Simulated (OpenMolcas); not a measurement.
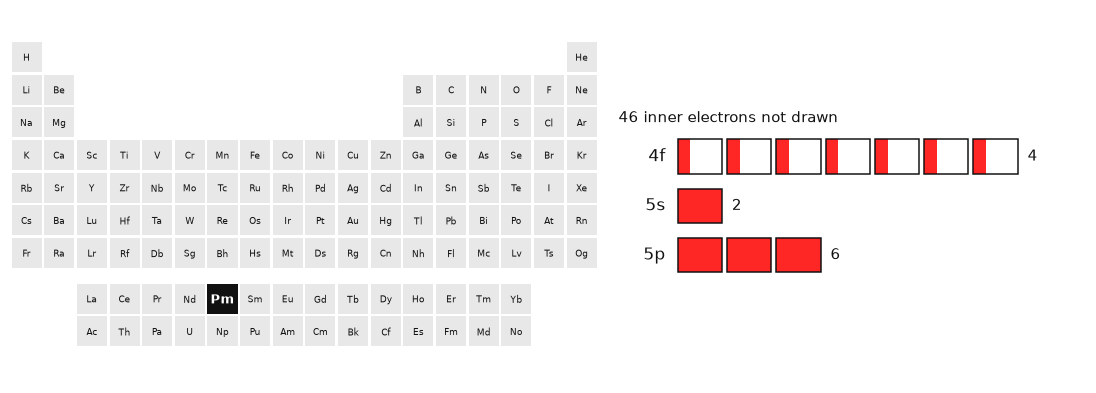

Left, the place of promethium in the periodic table; right, the outer shells of the leading configuration of the lowest level: a box for each of the 2l + 1 orbitals, shaded by the share of the shell that is filled, with the electron count at the right.

# Multiconfigurational calculation for Pm³⁺ complex (part 1 of 2)

System: Pm³⁺ with 8 ligands (F; cube, 2.52 Å), neutralised by 8 outer point charges of +0.62 e, whose field is part of the energies.
Method: state-averaged CASSCF, active space 4 electrons in the shell 4f, basis ANO-RCC-VDZP on the metal and ANO-RCC-VDZP on the ligands, DKH2 scalar Hamiltonian, spin-orbit coupling by RASSI with atomic mean-field integrals (OpenMolcas).

## Output (extracts)
```
--- SEWARD ---
Basis set label: PM.ANO-RCC...7S6P4D2F1G.

      Electronic valence basis set:
      ------------------
      Associated Effective Charge  61.000000 au
      Associated Actual Charge     61.000000 au
      Nuclear Model: Point charge

      Shell  nPrim  nBasis  Cartesian Spherical Contaminant
         s      25       7        X
         p      22       6        X
         d      15       4                 X
         f      11       2                 X
         g       4       1                 X
                  Relativistic Douglas-Kroll-Hess integrals:
                    - DKH order of Hamiltonian: 2
                    - DKH order of Properties : 0
                  Atomic mean-field integrals
--- RASSCF ---
Wave function specifications:
      -----------------------------

      Number of closed shell electrons         134
      Number of electrons in active shells       4
      Max number of holes in RAS1 space          0
      Max nr of electrons in RAS3 space          0
      Number of inactive orbitals               67
      Number of active orbitals                  7
      Number of secondary orbitals             106
      Spin quantum number                      2.0
      State symmetry                             1
Orbital specifications:
      -----------------------

      Symmetry species                           1   2
                                                ag  au
      Frozen orbitals                            0   0
      Inactive orbitals                         35  32
      Active orbitals                            0   7
      RAS1 orbitals                              0   0
      RAS2 orbitals                              0   7
      RAS3 orbitals                              0   0
      Secondary orbitals                        57  49
      Deleted orbitals                           0   0
      Number of basis functions                 92  88
      Number of CSFs                            35
      Number of root(s) required                35
      Iter CI   SX   CI       RASSCF       Energy    max ROT     max BLB   max BLB  Level Ln srch  Step   QN
          iter iter root      energy       change     param      element    value   shift minimum  type update
 Nr of preliminary CI iterations:   1
      Total energies have been shifted. Add               -10000.00 au
        1   1    9    0  -809.12728523    0.00E+00   5.73E-02   25  72 2 -3.62E-01*  0.91   0.00    SX    NO
        2   1   10    0  -810.17777974   -1.05E+00* -1.90E-02   17  56 2 -8.40E-02*  0.77   0.00    SX    NO
        3   1    9    0  -810.27003365   -9.23E-02* -6.42E-03   29  80 2  4.78E-02*  0.81   0.00    SX    NO
        4   1    9    0  -810.28236968   -1.23E-02*  3.84E-03   14  53 2  1.44E-02*  0.83   0.00    SX    NO
        5   1    8    0  -810.28597233   -3.60E-03* -4.84E-03   30  36 1 -7.44E-03*  0.83   2.35    LS   YES
        6   1    8    0  -810.28774923   -1.78E-03* -8.60E-04   12  49 2 -4.57E-03*  0.84   1.07    QN   YES
        7   1    8    0  -810.28801831   -2.69E-04* -6.78E-04   29  80 2 -3.03E-03*  0.84   1.80    LS   YES
        8   1    8    0  -810.28808426   -6.60E-05*  4.38E-04   14  53 2 -3.03E-03*  0.84   1.01    QN   YES
        9   1    7    0  -810.28813078   -4.65E-05*  2.75E-04   11  51 2 -6.64E-04*  0.84   1.40    QN   YES
       10   1    7    0  -810.28814205   -1.13E-05* -1.46E-04   29  80 2  5.37E-04*  0.84   1.35    QN   YES
       11   1    6    0  -810.28814454   -2.48E-06* -5.75E-05   14  53 2  2.68E-04*  0.84   1.32    QN   YES
       12   1    6    0  -810.28814490   -3.68E-07* -2.22E-05   11  48 2  5.71E-05   0.84   1.22    QN   YES
       13   1    5    0  -810.28814492   -1.79E-08* -3.34E-05   12  52 2  2.11E-05   0.84   2.50    LS   YES
       14   1    6    0  -810.28814489    3.37E-08* -1.96E-05   14  53 2 -8.16E-05   0.84   0.16    LS   YES
       15   1    5    0  -810.28814492   -3.24E-08* -8.09E-06   14  53 2 -4.18E-05   0.84   1.29    QN   YES
       16   1    4    0  -810.28814492   -3.86E-09  -1.21E-05   14  53 2 -8.04E-06   0.84   2.50    LS   YES
      Convergence after 16 iterations
       17   1    4    0  -810.28814492    7.11E-09  -1.21E-05   14  53 2  4.25E-05   0.84   2.50    LS   YES
      Natural orbitals and occupation numbers for root  1
      sym 2:   0.218353   0.119145   0.881881   0.909636   0.221346   0.861117   0.788522
      Natural orbitals and occupation numbers for root  2
      sym 2:   0.909741   0.096696   0.220692   0.747192   0.257150   0.971181   0.797349
      Natural orbitals and occupation numbers for root  3
      sym 2:   0.987882   0.084234   0.722081   0.279118   0.915479   0.783785   0.227421
::    RASSCF root number  1 Total energy: -10810.35808919
::    RASSCF root number  2 Total energy: -10810.35808919
::    RASSCF root number  3 Total energy: -10810.35808919
::    RASSCF root number  4 Total energy: -10810.35779352
::    RASSCF root number  5 Total energy: -10810.35779352
::    RASSCF root number  6 Total energy: -10810.35642625
::    RASSCF root number  7 Total energy: -10810.35642625
::    RASSCF root number  8 Total energy: -10810.35642625
::    RASSCF root number  9 Total energy: -10810.35622482
::    RASSCF root number 10 Total energy: -10810.35621974
::    RASSCF root number 11 Total energy: -10810.35621974
::    RASSCF root number 12 Total energy: -10810.35621974
::    RASSCF root number 13 Total energy: -10810.35576383
::    RASSCF root number 14 Total energy: -10810.28846155
::    RASSCF root number 15 Total energy: -10810.28846155
::    RASSCF root number 16 Total energy: -10810.28846155
::    RASSCF root number 17 Total energy: -10810.28829288
::    RASSCF root number 18 Total energy: -10810.28829288
::    RASSCF root number 19 Total energy: -10810.28829288
::    RASSCF root number 20 Total energy: -10810.28818638
::    RASSCF root number 21 Total energy: -10810.28672821
::    RASSCF root number 22 Total energy: -10810.25002126
::    RASSCF root number 23 Total energy: -10810.25002126
::    RASSCF root number 24 Total energy: -10810.25002126
::    RASSCF root number 25 Total energy: -10810.24858596
::    RASSCF root number 26 Total energy: -10810.24828152
::    RASSCF root number 27 Total energy: -10810.24828152
::    RASSCF root number 28 Total energy: -10810.24828152
::    RASSCF root number 29 Total energy: -10810.24805804
::    RASSCF root number 30 Total energy: -10810.24805804
--- RASSCF ---
Wave function specifications:
      -----------------------------

      Number of closed shell electrons         134
      Number of electrons in active shells       4
      Max number of holes in RAS1 space          0
      Max nr of electrons in RAS3 space          0
      Number of inactive orbitals               67
      Number of active orbitals                  7
      Number of secondary orbitals             106
      Spin quantum number                      1.0
      State symmetry                             1
Orbital specifications:
      -----------------------

      Symmetry species                           1   2
                                                ag  au
      Frozen orbitals                            0   0
      Inactive orbitals                         35  32
      Active orbitals                            0   7
      RAS1 orbitals                              0   0
      RAS2 orbitals                              0   7
      RAS3 orbitals                              0   0
      Secondary orbitals                        57  49
      Deleted orbitals                           0   0
      Number of basis functions                 92  88
      Number of CSFs                           210
      Number of root(s) required               162
      Iter CI   SX   CI       RASSCF       Energy    max ROT     max BLB   max BLB  Level Ln srch  Step   QN
          iter iter root      energy       change     param      element    value   shift minimum  type update
 Nr of preliminary CI iterations:   1
        1   1    0    0-10810.19459592    0.00E+00   0.00E+00   34  41 2 -7.85E-03*  0.00   0.00    SX    NO
      Natural orbitals and occupation numbers for root  1
      sym 2:   0.548256   0.537950   0.602993   0.557019   0.566496   0.583099   0.604186
      Natural orbitals and occupation numbers for root  2
      sym 2:   0.578943   0.540033   0.548927   0.600981   0.552312   0.604015   0.574789
      Natural orbitals and occupation numbers for root  3
      sym 2:   0.604330   0.538512   0.568914   0.555284   0.602530   0.582074   0.548356
::    RASSCF root number  1 Total energy: -10810.27505991
::    RASSCF root number  2 Total energy: -10810.27505991
::    RASSCF root number  3 Total energy: -10810.27505991
::    RASSCF root number  4 Total energy: -10810.27502016
::    RASSCF root number  5 Total energy: -10810.27502016
::    RASSCF root number  6 Total energy: -10810.27500938
::    RASSCF root number  7 Total energy: -10810.27500938
::    RASSCF root number  8 Total energy: -10810.27500938
::    RASSCF root number  9 Total energy: -10810.27499400
::    RASSCF root number 10 Total energy: -10810.27480084
::    RASSCF root number 11 Total energy: -10810.27480084
::    RASSCF root number 12 Total energy: -10810.27480084
::    RASSCF root number 13 Total energy: -10810.27473440
::    RASSCF root number 14 Total energy: -10810.27473440
::    RASSCF root number 15 Total energy: -10810.27473440
::    RASSCF root number 16 Total energy: -10810.25296878
::    RASSCF root number 17 Total energy: -10810.25296878
::    RASSCF root number 18 Total energy: -10810.25296878
::    RASSCF root number 19 Total energy: -10810.25216308
::    RASSCF root number 20 Total energy: -10810.25216308
::    RASSCF root number 21 Total energy: -10810.25216308
::    RASSCF root number 22 Total energy: -10810.25169277
::    RASSCF root number 23 Total energy: -10810.25169277
::    RASSCF root number 24 Total energy: -10810.25131025
::    RASSCF root number 25 Total energy: -10810.25131025
::    RASSCF root number 26 Total energy: -10810.25131025
::    RASSCF root number 27 Total energy: -10810.24472353
::    RASSCF root number 28 Total energy: -10810.24383357
::    RASSCF root number 29 Total energy: -10810.24383357
::    RASSCF root number 30 Total energy: -10810.24383357
--- RASSCF ---
Wave function specifications:
      -----------------------------

      Number of closed shell electrons         134
      Number of electrons in active shells       4
      Max number of holes in RAS1 space          0
      Max nr of electrons in RAS3 space          0
      Number of inactive orbitals               67
      Number of active orbitals                  7
      Number of secondary orbitals             106
      Spin quantum number                      0.0
      State symmetry                             1
Orbital specifications:
      -----------------------

      Symmetry species                           1   2
                                                ag  au
      Frozen orbitals                            0   0
      Inactive orbitals                         35  32
      Active orbitals                            0   7
      RAS1 orbitals                              0   0
      RAS2 orbitals                              0   7
      RAS3 orbitals                              0   0
      Secondary orbitals                        57  49
      Deleted orbitals                           0   0
      Number of basis functions                 92  88
      Number of CSFs                           196
      Number of root(s) required               162
      Iter CI   SX   CI       RASSCF       Energy    max ROT     max BLB   max BLB  Level Ln srch  Step   QN
          iter iter root      energy       change     param      element    value   shift minimum  type update
 Nr of preliminary CI iterations:   1
        1   1    0    0-10810.12522618    0.00E+00   0.00E+00   34  41 2 -1.39E-02*  0.00   0.00    SX    NO
      Natural orbitals and occupation numbers for root  1
      sym 2:   0.896693   0.272518   0.347943   0.331185   0.753658   0.745769   0.652234
      Natural orbitals and occupation numbers for root  2
      sym 2:   0.843801   0.272518   0.700667   0.556354   0.235394   0.851680   0.539586
      Natural orbitals and occupation numbers for root  3
      sym 2:   0.856158   0.179519   0.327361   0.545744   0.756301   0.820555   0.514361
::    RASSCF root number  1 Total energy: -10810.22560447
::    RASSCF root number  2 Total energy: -10810.22560447
::    RASSCF root number  3 Total energy: -10810.22556927
::    RASSCF root number  4 Total energy: -10810.22556927
::    RASSCF root number  5 Total energy: -10810.22556927
::    RASSCF root number  6 Total energy: -10810.22488996
::    RASSCF root number  7 Total energy: -10810.22488996
::    RASSCF root number  8 Total energy: -10810.22488996
::    RASSCF root number  9 Total energy: -10810.22472373
::    RASSCF root number 10 Total energy: -10810.22450365
::    RASSCF root number 11 Total energy: -10810.22450365
::    RASSCF root number 12 Total energy: -10810.22450365
::    RASSCF root number 13 Total energy: -10810.22431424
::    RASSCF root number 14 Total energy: -10810.22431424
::    RASSCF root number 15 Total energy: -10810.22389596
::    RASSCF root number 16 Total energy: -10810.22389596
::    RASSCF root number 17 Total energy: -10810.22389596
::    RASSCF root number 18 Total energy: -10810.20987431
::    RASSCF root number 19 Total energy: -10810.20987431
::    RASSCF root number 20 Total energy: -10810.20987431
::    RASSCF root number 21 Total energy: -10810.20978603
::    RASSCF root number 22 Total energy: -10810.20978603
::    RASSCF root number 23 Total energy: -10810.19925799
::    RASSCF root number 24 Total energy: -10810.19900216
::    RASSCF root number 25 Total energy: -10810.19900216
::    RASSCF root number 26 Total energy: -10810.19900216
::    RASSCF root number 27 Total energy: -10810.19883236
::    RASSCF root number 28 Total energy: -10810.19883236
::    RASSCF root number 29 Total energy: -10810.19683315
::    RASSCF root number 30 Total energy: -10810.19683315
```

(Continued in part 2.) Outcome of the run: converged.

Timing: the OpenMolcas run behind this (9 atoms in its input) took 2.2 min (wall time) on one thread of Arm Neoverse V1. Command: `OMP_NUM_THREADS=1 MOLCAS_MEM=2457 MOLCAS_PROJECT=a pymolcas a.inp > a.log`. The host was shared with other jobs.
